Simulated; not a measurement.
# FH3O3Zr: molecular dynamics

The plan is to follow the molecule's vibrations and see whether its bonds hold. The start is relaxed first. Runs: 150 steps of 0.5 fs at constant energy, with velocities drawn for 700 K; 40 steps of 2.5 fs under a Nosé-Hoover thermostat at 700 K.

Method: RHF/def2-SVP.

**1. Starting point**

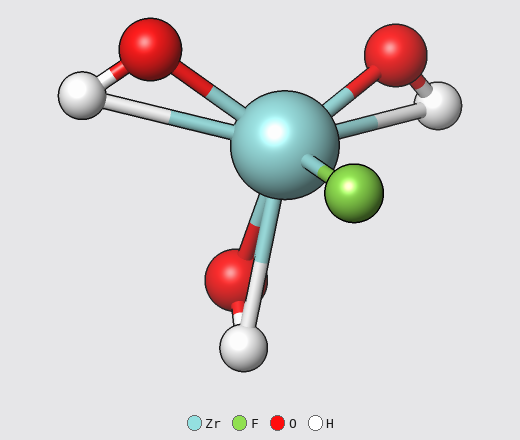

Start, viewed from a chosen angle; zirconium light teal, fluorine green, oxygen red, hydrogen white.

Coordinates:

```xyz
8

Zr    0.0000    0.0000    0.0000
F     0.0000    0.0000    1.9800
O     1.9520    0.0000   -0.6893
H     2.2684   -0.9521   -0.8060
O    -0.9750    1.6891   -0.6893
H    -1.9328    1.4584   -0.9117
O    -0.9750   -1.6891   -0.6893
H    -1.4296   -2.1548    0.0831
```

**2. Relaxing the start**

input.yaml

```yaml
crystal:
  periodic: [false, false, false]
  atoms:
    - { symbol: Zr, position_ang: [0.0, 0.0, 0.0] }
    - { symbol: F, position_ang: [0.0, 0.0, 1.98] }
    - { symbol: O, position_ang: [1.952, 0.0, -0.6893] }
    - { symbol: H, position_ang: [2.2684, -0.9521, -0.806] }
    - { symbol: O, position_ang: [-0.975, 1.6891, -0.6893] }
    - { symbol: H, position_ang: [-1.9328, 1.4584, -0.9117] }
    - { symbol: O, position_ang: [-0.975, -1.6891, -0.6893] }
    - { symbol: H, position_ang: [-1.4296, -2.1548, 0.0831] }
basis:
  gaussian: { orbitals: def2-SVP }
hamiltonian:
  xc: hf
relax:
  f_tol: 0.02
  max_steps: 40
output:
  orbitals: {}
```

Started as:

```console
> dft run input.yaml --threads 1 --pin off --max-ram 2048MiB --backend cpu --events-out ev --progress --plain --runs-dir out
```

The log of the run (excerpt; [...] marks lines left out):

```text
Warning: RAYON_NUM_THREADS=1 ignored (pool sized by the plan → 1); use --threads N
[...]
Functional definition: HF
[...]
1072 factors; integrals over basis functions are off by at most 3.1e-4 eV
[...]
mean field -10130.09514873 eV, -372.2741302908 hartree, gradient 5.7e-5 eV, S^2 0.000000; 0 other end points of the search recorded, 0 dependent functions left out
[...]
reference -10130.09514873 eV, -372.2741302908 hartree; 24, 24 occupied and 78, 78 virtual orbitals, 1072 factors
relax step   1: F+E_penalty+E_count = -10130.09514873 eV  Δ(F+E_penalty+E_count) = +0.000e0 eV  max|allowed force component| = 3.639e0 eV/Å  Δτ_max = 0.0000 Å  (38 SCF iters, accepted)
[...]
relax step   7: F+E_penalty+E_count = -10131.67941029 eV  Δ(F+E_penalty+E_count) = -1.221e-2 eV  max|allowed force component| = 3.245e-2 eV/Å  Δτ_max = 0.0858 Å  (35 SCF iters, accepted)
[...]
relax step   8: F+E_penalty+E_count = -10131.67976565 eV  Δ(F+E_penalty+E_count) = -3.554e-4 eV  max|allowed force component| = 4.994e-3 eV/Å  Δτ_max = 0.0178 Å  (37 SCF iters, accepted)
1072 factors; integrals over basis functions are off by at most 3.5e-4 eV
[...]
mean field -10131.67976565 eV, -372.3323638884 hartree, gradient 1.3e-5 eV, S^2 0.000000; 1 other end points of the search recorded, 0 dependent functions left out
[...]
reference -10131.67976565 eV, -372.3323638884 hartree; 24, 24 occupied and 78, 78 virtual orbitals, 1072 factors
Total energy: -10131.67976565 eV, -372.3323638884 hartree
Atom 0 at    -0.104918    -0.145853     0.114710 Å, force    -0.000804    -0.001801    -0.004994 eV/Å
Atom 1 at     0.070624     0.192746     2.005914 Å, force    -0.000084     0.000336    -0.001476 eV/Å
Atom 2 at     1.659630    -0.296184    -0.642807 Å, force     0.000663    -0.000042     0.001541 eV/Å
Atom 3 at     2.507410    -0.377382    -1.038452 Å, force    -0.004239     0.001426     0.000628 eV/Å
Atom 4 at    -1.059527     1.325599    -0.681184 Å, force    -0.000106     0.000816     0.001788 eV/Å
Atom 5 at    -1.525964     2.027307    -1.095765 Å, force     0.003080    -0.002093     0.000565 eV/Å
Atom 6 at    -1.082183    -1.788729    -0.120591 Å, force    -0.000487    -0.001190     0.002496 eV/Å
Atom 7 at    -1.557072    -2.586005    -0.264326 Å, force     0.001976     0.002549    -0.000547 eV/Å
Dipole moment:    -0.058158    -0.111016    -0.609633 e Å
```

Wall time 25 s (1 thread of Arm Neoverse V1, shared host); peak memory 0.2 GiB.

Step by step:

| step | energy from step 1 (eV) | largest force component (eV/Å) |
| --- | --- | --- |
| 1 | 0.0000 | 3.6388 |
| 2 | -0.9169 | 2.5433 |
| 3 | -1.2116 | 0.7623 |
| 4 | -1.3368 | 0.7192 |
| 5 | -1.3689 | 1.8456 |
| 6 | -1.5720 | 0.2271 |
| 7 | -1.5843 | 0.0325 |
| 8 | -1.5846 | 0.0050 |

Step 1 is the start.

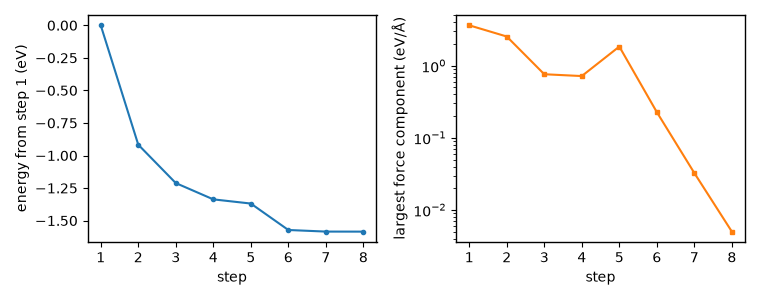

Energy and largest force along the relaxation.

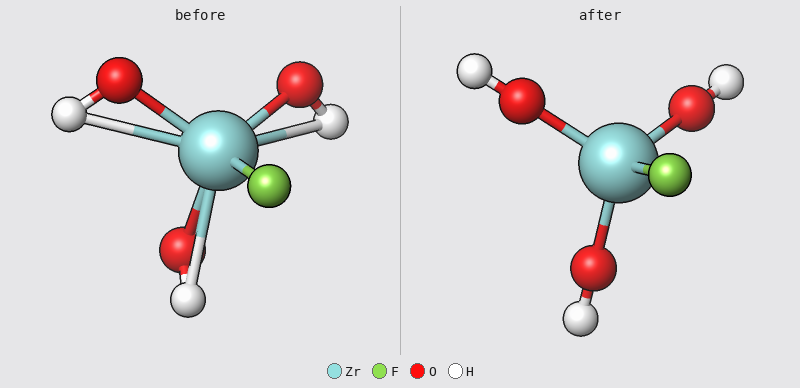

Before and after, at one scale.

After: Bond lengths: Zr1–F2 1.929 Å, Zr1–O3 1.926 Å, O3–H4 0.939 Å, Zr1–O5 1.926 Å, O5–H6 0.939 Å, Zr1–O7 1.926 Å, O7–H8 0.939 Å. Angles: F2–Zr1–O3 108.4°, F2–Zr1–O5 108.4°, F2–Zr1–O7 108.4°, O3–Zr1–O5 110.6°, O3–Zr1–O7 110.5°, O5–Zr1–O7 110.5°, Zr1–O3–H4 178.2°, Zr1–O5–H6 178.1°, Zr1–O7–H8 178.2°.

**3. Run 1**

150 steps of 0.5 fs at constant energy, with velocities drawn for 700 K, from the relaxed start.

input.yaml

```yaml
crystal:
  periodic: [false, false, false]
  atoms:
    - { symbol: Zr, position_ang: [-0.104918, -0.145853, 0.11471] }
    - { symbol: F, position_ang: [0.070624, 0.192746, 2.005914] }
    - { symbol: O, position_ang: [1.65963, -0.296184, -0.642807] }
    - { symbol: H, position_ang: [2.50741, -0.377382, -1.038452] }
    - { symbol: O, position_ang: [-1.059527, 1.325599, -0.681184] }
    - { symbol: H, position_ang: [-1.525964, 2.027307, -1.095765] }
    - { symbol: O, position_ang: [-1.082183, -1.788729, -0.120591] }
    - { symbol: H, position_ang: [-1.557072, -2.586005, -0.264326] }
basis:
  gaussian: { orbitals: def2-SVP }
hamiltonian:
  xc: hf
md:
  timestep: 0.5
  n_steps: 150
  ensemble: nve
  temperature: 700.0
  initial_velocities: maxwell_boltzmann
  seed: 77780
```

Started as:

```console
> dft run input.yaml --threads 1 --pin off --max-ram 2048MiB --backend cpu --events-out ev --progress --plain --runs-dir out
```

The log of the run (excerpt; [...] marks lines left out):

```text
Warning: RAYON_NUM_THREADS=1 ignored (pool sized by the plan → 1); use --threads N
[...]
[... 1 set-up line as earlier in the session ...]
[...]
1073 factors; integrals over basis functions are off by at most 2.8e-4 eV
[...]
mean field -10131.67976542 eV, -372.3323638799 hartree, gradient 7.4e-6 eV, S^2 0.000000; 0 other end points of the search recorded, 0 dependent functions left out
[...]
reference -10131.67976542 eV, -372.3323638799 hartree; 24, 24 occupied and 78, 78 virtual orbitals, 1073 factors
md step     0: t =     0.00 fs  T =   700.0 K  F+E_penalty+E_count = -10131.67976542 eV  E_kin = 0.542892 eV  conserved = -10131.13687342 eV  (39 SCF iters)
[...]
md step    19: t =     9.50 fs  T =   157.8 K  F+E_penalty+E_count = -10131.25502539 eV  E_kin = 0.122354 eV  conserved = -10131.13267121 eV  (38 SCF iters)
[...]
md step    38: t =    19.00 fs  T =   463.7 K  F+E_penalty+E_count = -10131.49527298 eV  E_kin = 0.359664 eV  conserved = -10131.13560905 eV  (38 SCF iters)
[...]
md step    57: t =    28.50 fs  T =   237.0 K  F+E_penalty+E_count = -10131.31784861 eV  E_kin = 0.183785 eV  conserved = -10131.13406331 eV  (37 SCF iters)
[...]
md step    74: t =    37.00 fs  T =   124.6 K  F+E_penalty+E_count = -10131.22877332 eV  E_kin = 0.096633 eV  conserved = -10131.13214072 eV  (38 SCF iters)
md step    75: t =    37.50 fs  T =   158.5 K  F+E_penalty+E_count = -10131.25581761 eV  E_kin = 0.122922 eV  conserved = -10131.13289561 eV  (38 SCF iters)
```

**4. The log goes on: dynamics from the start**

The log, continued (excerpt; [...] marks lines left out):

```text
md step    76: t =    38.00 fs  T =   225.0 K  F+E_penalty+E_count = -10131.30939591 eV  E_kin = 0.174514 eV  conserved = -10131.13488189 eV  (38 SCF iters)
[...]
md step    94: t =    47.00 fs  T =   592.9 K  F+E_penalty+E_count = -10131.59607788 eV  E_kin = 0.459830 eV  conserved = -10131.13624821 eV  (37 SCF iters)
[...]
md step   112: t =    56.00 fs  T =   238.2 K  F+E_penalty+E_count = -10131.31768005 eV  E_kin = 0.184739 eV  conserved = -10131.13294152 eV  (38 SCF iters)
[...]
md step   130: t =    65.00 fs  T =   331.2 K  F+E_penalty+E_count = -10131.39082895 eV  E_kin = 0.256847 eV  conserved = -10131.13398228 eV  (38 SCF iters)
[...]
md step   148: t =    74.00 fs  T =   405.6 K  F+E_penalty+E_count = -10131.45092644 eV  E_kin = 0.314588 eV  conserved = -10131.13633869 eV  (38 SCF iters)
[...]
md step   150: t =    75.00 fs  T =   318.5 K  F+E_penalty+E_count = -10131.38152661 eV  E_kin = 0.246987 eV  conserved = -10131.13453951 eV  (64 SCF iters)
Total energy: -10131.38152661 eV, -372.3214038058 hartree
Atom 0 at    -0.089815    -0.151268     0.127981 Å, force    -1.306467    -0.448103    -0.532818 eV/Å
Atom 1 at     0.051874     0.245761     2.027812 Å, force     0.060173    -0.277766    -0.645777 eV/Å
Atom 2 at     1.670612    -0.268758    -0.719418 Å, force    -0.910099    -0.087363     0.590446 eV/Å
Atom 3 at     2.525451    -0.646368    -0.794013 Å, force     0.273521     0.009359    -0.139574 eV/Å
Atom 4 at    -1.071075     1.354352    -0.657094 Å, force     1.532101    -1.983324     1.455776 eV/Å
Atom 5 at    -1.545259     1.880558    -1.236267 Å, force    -0.895147     1.052529    -1.057993 eV/Å
Atom 6 at    -1.155057    -1.851468    -0.152159 Å, force     1.855560     3.378783     1.383368 eV/Å
Atom 7 at    -1.403577    -2.575290    -0.647360 Å, force    -0.609641    -1.644115    -1.053428 eV/Å
Dipole moment:     0.148232    -0.256240    -0.610482 e Å
```

Run time: 6.2 min. Hardware: 1 thread of Arm Neoverse V1, shared host; peak memory 0.19 GiB.

**5. The trajectory**

One step in 8; energies are changes from step 0:

| time (fs) | T (K) | potential energy change (meV/atom) | total energy change (meV/atom) |
| --- | --- | --- | --- |
| 0.0 | 700 | 0.0 | 0.00 |
| 4.0 | 582 | 11.5 | 0.03 |
| 8.0 | 344 | 34.6 | 0.07 |
| 12.0 | 253 | 43.3 | 0.04 |
| 16.0 | 357 | 33.4 | 0.14 |
| 20.0 | 500 | 19.4 | 0.04 |
| 24.0 | 447 | 24.7 | 0.21 |
| 28.0 | 308 | 38.2 | 0.12 |
| 32.0 | 155 | 53.2 | 0.31 |
| 36.0 | 175 | 51.1 | 0.21 |
| 40.0 | 287 | 40.4 | 0.36 |
| 44.0 | 474 | 22.1 | 0.28 |
| 48.0 | 506 | 19.2 | 0.40 |
| 52.0 | 418 | 27.7 | 0.41 |
| 56.0 | 238 | 45.3 | 0.49 |
| 60.0 | 202 | 48.8 | 0.54 |
| 64.0 | 263 | 42.9 | 0.51 |
| 68.0 | 352 | 34.3 | 0.55 |
| 72.0 | 333 | 36.1 | 0.49 |
| 75.0 | 318 | 37.3 | 0.29 |

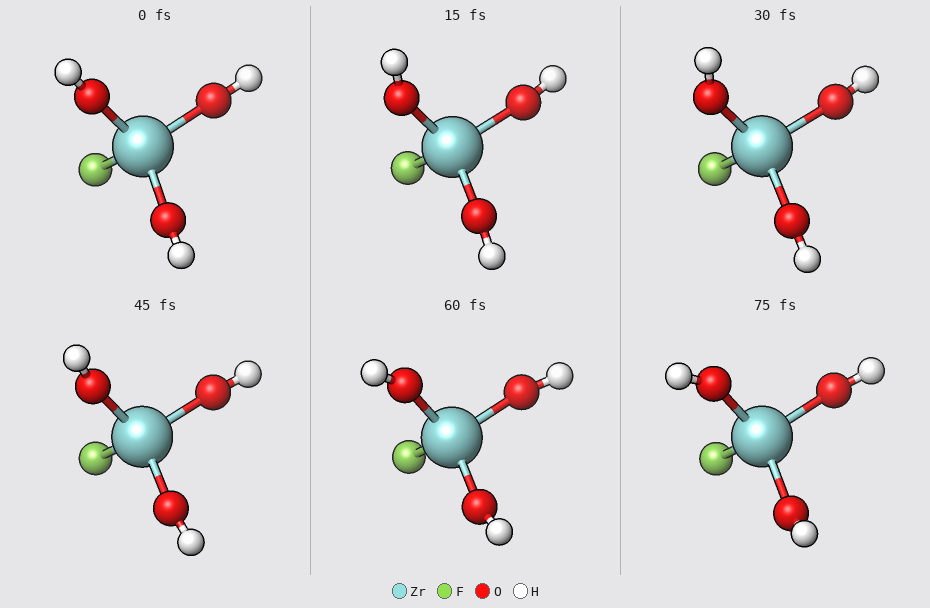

The system at six times, viewed from a chosen angle. Sticks join atoms within a bonding distance in each frame.

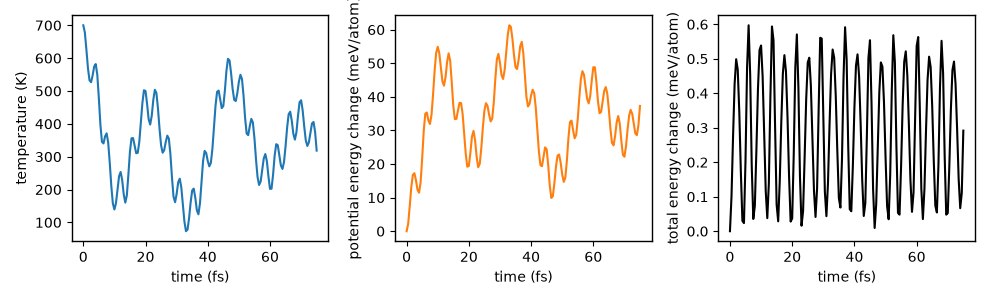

Traces against time; each panel has its own scale.

(Part 1 of 2 ends here.)
